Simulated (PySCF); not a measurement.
## Run report: GaN₂H₃, frequency calculation

- system: GaN₂H₃, SMILES [GaH3].N#N
- method: PBE0-D3(BJ)/def2-TZVPD harmonic vibrations by differences of gradients, gas phase (PySCF 2.14.0)

The geometry comes from this level: PBE0-D3(BJ)/def2-TZVPD.

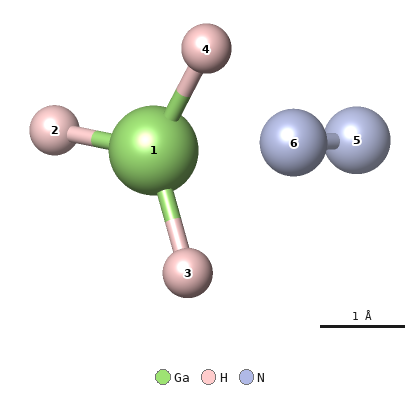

The input geometry (ball-and-stick view, seen at a tilt; atoms are numbered from 1 in the order of the input). Sticks mark near contacts. Bond lengths as drawn: Ga–H 1.57 Å and N–N 1.09 Å.

### Summary

- outcome: converged
- total energy: −2035.816222 hartree
- hardware: 1 CPU thread, shared host
- wall time: 9.5 min
- peak memory: 0.81 GiB

### The input
```
{"job": {"kind": "irdft", "xc": "PBE0", "basis": "def2-TZVPD", "disp": "d3bj", "grid": 3}, "charge": 0, "multiplicity": 1, "parts": [{"atoms": "0-3", "charge": 0, "multiplicity": 1}, {"atoms": "4-5", "charge": 0, "multiplicity": 1}]}
Ga     0.021273    -0.148776    -0.230960
H     -0.585954     0.058014    -1.663662
H      1.189534    -1.174900    -0.020179
H     -0.673519     0.516870     1.008809
N      2.287445     2.521807    -0.601456
N      1.577758     1.703932    -0.491179
```

The first line tells a small driver script what to run in PySCF; the rest is the geometry in Å.

Launch command:
```bash
OMP_NUM_THREADS=1 python <driver script> task.json out
```

### Log
```
coarse grid: 25072 points
cycle   1  E = -2035.7736925011  dE = -4.218e-01  |g| = 6.937e-01  |ddm| = 2.081e+00
cycle   2  E = -2035.7547301861  dE =  1.896e-02  |g| = 8.899e-01  |ddm| = 8.897e-01
cycle   3  E = -2035.8154078506  dE = -6.068e-02  |g| = 6.419e-02  |ddm| = 4.659e-01
cycle   4  E = -2035.8156529116  dE = -2.451e-04  |g| = 5.572e-02  |ddm| = 5.897e-02
cycle   5  E = -2035.8162095547  dE = -5.566e-04  |g| = 1.035e-02  |ddm| = 2.597e-02
cycle   6  E = -2035.8162310864  dE = -2.153e-05  |g| = 5.037e-04  |ddm| = 8.014e-03
cycle   7  E = -2035.8162311658  dE = -7.942e-08  |g| = 8.839e-05  |ddm| = 1.305e-03
final grid: 78136 points
cycle   8  E = -2035.8162215474  dE = -1.948e-08  |g| = 1.152e-04  |ddm| = 5.215e-03
cycle   9  E = -2035.8162215461  dE =  1.357e-09  |g| = 1.739e-04  |ddm| = 2.770e-04
cycle  10  E = -2035.8162215488  dE = -2.766e-09  |g| = 2.568e-05  |ddm| = 8.538e-05
cycle  11  E = -2035.8162215489  dE = -9.504e-11  |g| = 1.038e-05  |ddm| = 1.504e-05
```

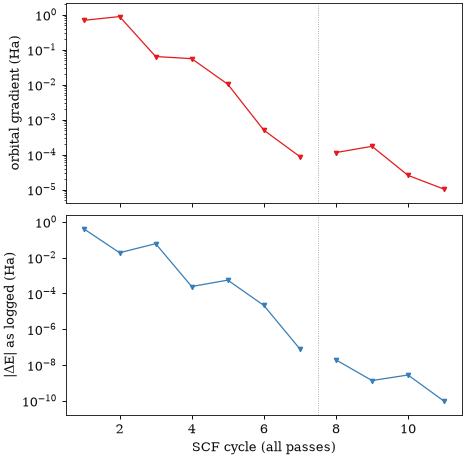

Convergence of the self-consistent field: orbital gradient and size of the energy change against the SCF cycle. The dotted line marks the change from a coarse to the final integration grid. The first 7 cycles use a coarse grid, the final grid takes over at cycle 8, and the field converges after 11 cycles in all.

```
converged SCF energy = -2035.8162215489

mode    cm-1     km/mol
  1     116.2      5.74
  2     120.6      0.49
  3     124.2      0.50
  4     398.6      2.87
  5     401.1      2.81
  6     724.7    252.42
  7     747.4    131.74
  8     749.1    132.90
  9    1965.4    246.86
 10    1967.3    246.93
 11    1973.3      6.99
 12    2489.7      0.07
```

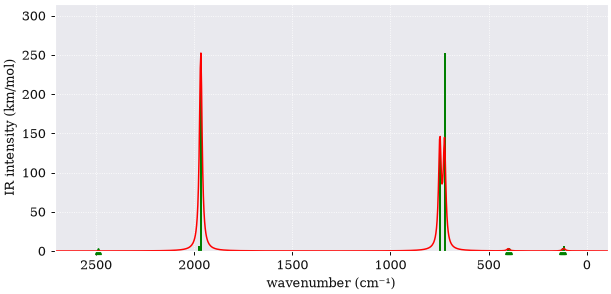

Harmonic infrared spectrum, unscaled: sticks (degenerate modes added up, dark ones marked on the axis) with a Lorentzian envelope of 16 cm⁻¹ full width, scaled to the tallest stick. 12 modes from 116 to 2490 cm⁻¹, none imaginary. The strongest line is at 725 cm⁻¹ (252 km/mol). All modes, in cm⁻¹ (km/mol): 116 (5.7), 121 (0.5), 124 (0.5), 399 (2.9), 401 (2.8), 725 (252), 747 (132), 749 (133), 1965 (247), 1967 (247), 1973 (7.0), 2490 (0.1).

Hardware: one thread of Arm Neoverse N1. The machine was shared with other jobs.
